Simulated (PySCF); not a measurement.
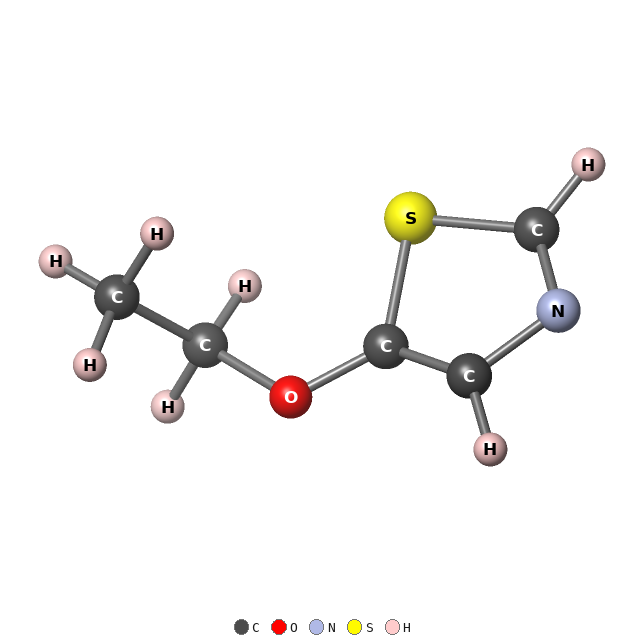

Rendered structure (ball-and-stick style). Every bond is drawn as one stick, whatever its order.

Geometry: a frame of a GFN2-xTB molecular-dynamics simulation, not a minimum.

Description:

It has 15 atoms: 5 carbon, 7 hydrogen, 1 nitrogen, 1 oxygen and 1 sulfur (C₅H₇NOS). SMILES: `CCOc1cncs1`. Independent rings (smallest set): 1 of 5 members, 1 of them aromatic. Among its groups: ether. Coordination, clear cases only: 2 C tetrahedral; 1 O bent; 2 C trigonal planar; 1 N bent; 1 S bent.

Run time: the PBE0/pcSseg-1 NMR shielding run behind this (15 atoms in its input) needed 65 s of wall time on one thread (processor not recorded).
